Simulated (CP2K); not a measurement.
# CBrF2 (bromodifluoromethyl radical): a first try and a second

Aim: energy and gradient of CBrF2 (bromodifluoromethyl radical) at GFN2-xTB.

Program for the calculation: CP2K 2026.2.

3 further runs of the same task are left out: 1 that didn't finish, 2 set aside as unsound or not needed.

**1. The system as given**

CBrF2: 4 atoms, total charge 0, spin state doublet. As SMILES, `F[C](F)Br`. The coordinates come from a GFN2-xTB relaxation.

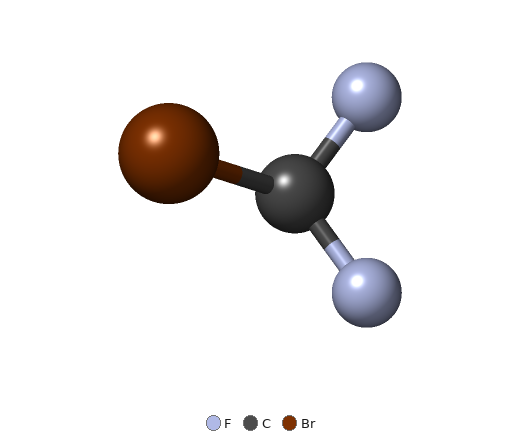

Viewed from a chosen angle; fluorine light blue, carbon dark grey, bromine brown.

**2. First attempt**

File molecule.xyz:

```xyz
4

F      0.712730     0.459490     1.043610
C     -0.129980    -0.162010     0.231680
F      0.444610    -1.234950    -0.291250
Br    -1.027360     0.937470    -0.984040
```

File qs.inp:

```
&GLOBAL
  PROJECT qs
  RUN_TYPE ENERGY_FORCE
  PRINT_LEVEL MEDIUM
&END GLOBAL
&FORCE_EVAL
  METHOD Quickstep
  &DFT
    CHARGE 0
    MULTIPLICITY 2
    UKS T
    &QUICKSTEP
      METHOD XTB
      EPS_DEFAULT 1.0E-10
      &XTB
        GFN_TYPE TBLITE
        &TBLITE
          METHOD GFN2
        &END TBLITE
        CHECK_ATOMIC_CHARGES F
      &END XTB
    &END QS
    &POISSON
      PERIODIC NONE
      POISSON_SOLVER ANALYTIC
    &END POISSON
    &SCF
      SCF_GUESS ATOMIC
      EPS_SCF 1.0E-07
      MAX_SCF 150
      ADDED_MOS 2
      &DIAGONALIZATION
        ALGORITHM STANDARD
      &END DIAGONALIZATION
      &MIXING
        METHOD DIRECT_P_MIXING
        ALPHA 0.4
      &END MIXING
      &SMEAR ON
        METHOD FERMI_DIRAC
        ELECTRONIC_TEMPERATURE [K] 300
      &END SMEAR
    &END SCF
    &PRINT
      &MOMENTS
        PERIODIC F
        REFERENCE COM
        MAX_MOMENT 1
      &END MOMENTS
      &MO ON
        ENERGIES T
        OCCUPATION_NUMBERS T
        NDIGITS 6
        &EACH
          QS_SCF 0
        &END EACH
        ADD_LAST NUMERIC
      &END MO
      &HIRSHFELD OFF
      &END HIRSHFELD
    &END PRINT
  &END DFT
  &SUBSYS
    &CELL
      ABC [angstrom] 9.7 10.2 10
      PERIODIC NONE
    &END CELL
    &TOPOLOGY
      COORD_FILE_NAME molecule.xyz
      COORD_FILE_FORMAT XYZ
      &CENTER_COORDINATES
      &END CENTER_COORDINATES
    &END TOPOLOGY
  &END SUBSYS
  &PRINT
    &FORCES ON
    &END FORCES
  &END PRINT
&END FORCE_EVAL
```

Launch:

```
$ OMP_NUM_THREADS=1 cp2k.psmp -i qs.inp -o qs.out
```

Log:

```text
Possible matches for unknown subsection

 QUICKSTEP

   keyword UKS in section %__ROOT__%FORCE_EVAL%DFT score:  104
   keyword MULTIP in section %__ROOT__%FORCE_EVAL%DFT score:  104
   keyword ROKS in section %__ROOT__%FORCE_EVAL%DFT score:  103
   enum MULLIKEN in section %__ROOT__%FORCE_EVAL%DFT for keyword PLUS_U_METHOD score:  103
   keyword SUBCELLS in section %__ROOT__%FORCE_EVAL%DFT score:  103

 *******************************************************************************
 *   ___                                                                       *
 *  /   \                                                                      *
 * [ABORT]                                                                     *
 *  \___/               unknown subsection QUICKSTEP of section DFT            *
 *    |                                                                        *
 *  O/|                                                                        *
 * /| |                                                                        *
 * / \                                               input/input_parsing.F:192 *
 *******************************************************************************

 ===== Routine Calling Stack =====

            4 section_vals_parse
            3 section_vals_parse
            2 section_vals_parse
            1 read_input
```

Run time: 1.4 s. Hardware: 1 thread of Intel Xeon Platinum 8259CL at 2.50GHz (Skylake/Cascade Lake), shared host; peak memory 0.16 GiB.

**3. Reading the log**

The input was rejected.

The log says `\___/               unknown subsection QUICKSTEP of section DFT`. What is wrong: unknown section.

**4. Second attempt**

molecule.xyz is that of step 2.

File run.inp:

```
&FORCE_EVAL
  METHOD QS
  &DFT
    MULTIPLICITY 2
    LSD T
    &QS
      METHOD XTB
      EPS_DEFAULT 1.0E-10
      &XTB
        GFN_TYPE TBLITE
        &TBLITE
          METHOD GFN2
        &END TBLITE
        CHECK_ATOMIC_CHARGES F
      &END XTB
    &END QS
    &POISSON
      PERIODIC NONE
      POISSON_SOLVER ANALYTIC
    &END POISSON
    &SCF
      SCF_GUESS ATOMIC
      EPS_SCF 1.0E-07
      MAX_SCF 150
      ADDED_MOS 2
      &DIAGONALIZATION
        ALGORITHM STANDARD
      &END DIAGONALIZATION
      &MIXING
        METHOD DIRECT_P_MIXING
        ALPHA 0.4
      &END MIXING
      &SMEAR ON
        METHOD FERMI_DIRAC
        ELECTRONIC_TEMPERATURE [K] 300
      &END SMEAR
    &END SCF
    &PRINT
      &MOMENTS
        PERIODIC F
        REFERENCE COM
        MAX_MOMENT 1
      &END MOMENTS
      &MO ON
        ENERGIES T
        OCCUPATION_NUMBERS T
        NDIGITS 6
        &EACH
          QS_SCF 0
        &END EACH
        ADD_LAST NUMERIC
      &END MO
      &HIRSHFELD OFF
      &END HIRSHFELD
    &END PRINT
  &END DFT
  &SUBSYS
    &CELL
      ABC 9.7 10.2 10
      PERIODIC NONE
    &END CELL
    &TOPOLOGY
      COORD_FILE_NAME molecule.xyz
      COORD_FILE_FORMAT XYZ
      &CENTER_COORDINATES
      &END CENTER_COORDINATES
    &END TOPOLOGY
  &END SUBSYS
  &PRINT
    &FORCES ON
    &END FORCES
  &END PRINT
&END FORCE_EVAL
&GLOBAL
  PROJECT_NAME run
  RUN_TYPE ENERGY_FORCE
  PRINT_LEVEL MEDIUM
&END GLOBAL
```

Launch:

```
$ OMP_NUM_THREADS=1 cp2k.psmp -i run.inp > run.out 2>&1
```

Log:

```text
CP2K| version string:                                       CP2K version 2026.2
[...]
 GLOBAL| Method name                                                        CP2K
[...]
 GLOBAL| Run type                                                   ENERGY_FORCE
[...]
                             - Atoms:                                          4
[...]
                             - Spherical basis functions:                     21
[...]
 Number of electrons:                                                         13
[...]
  *** SCF run converged in    19 steps ***
[...]
  Fermi energy:                                                -0.39959686862750
[...]
 TB_DIPOLE| Moment [Debye]         -0.89966709       0.21376671      -0.09253769
 TB_DIPOLE| Derivative [a.u.]       0.00000000       0.00000000       0.00000000
[...]
 ENERGY| Total FORCE_EVAL ( QS ) energy [hartree]            -15.606967704542887
 FORCES| Atomic forces [hartree/bohr]
 FORCES|   Atom     x               y               z               |f|
 FORCES|      1 -2.93496560E-04 -1.49609533E-04  2.27341270E-04   4.00259037E-04
 FORCES|      2  8.89963606E-04  3.20112922E-04 -3.46971472E-04   1.00742082E-03
 FORCES|      3 -1.99533979E-04 -2.93259351E-04  1.79605622E-04   3.97583997E-04
 FORCES|      4 -3.96933066E-04  1.22755961E-04 -5.99754200E-05   4.19787965E-04
 FORCES| Sum     7.79541362E-17  8.61940727E-18 -4.68375339E-17
 FORCES| Total atomic force                                       9.13504029E-17
[...]
```

Run time: 1.3 s. Hardware: 1 thread of Intel Xeon Platinum 8259CL at 2.50GHz (Skylake/Cascade Lake), shared host; peak memory 0.19 GiB.

**5. What came out**

Level: GFN2-xTB.

```
                                 quantity         value
                             total energy  -15.60697 Eh
dipole moment (from atomic charges alone)        0.93 D
       HOMO energy (highest over α and β)     -11.13 eV
        LUMO energy (lowest over α and β)     -10.62 eV
                 largest force on an atom    0.052 eV/Å
```

The dipole comes from point charges on the atoms alone, without atomic dipoles, so it is partial.
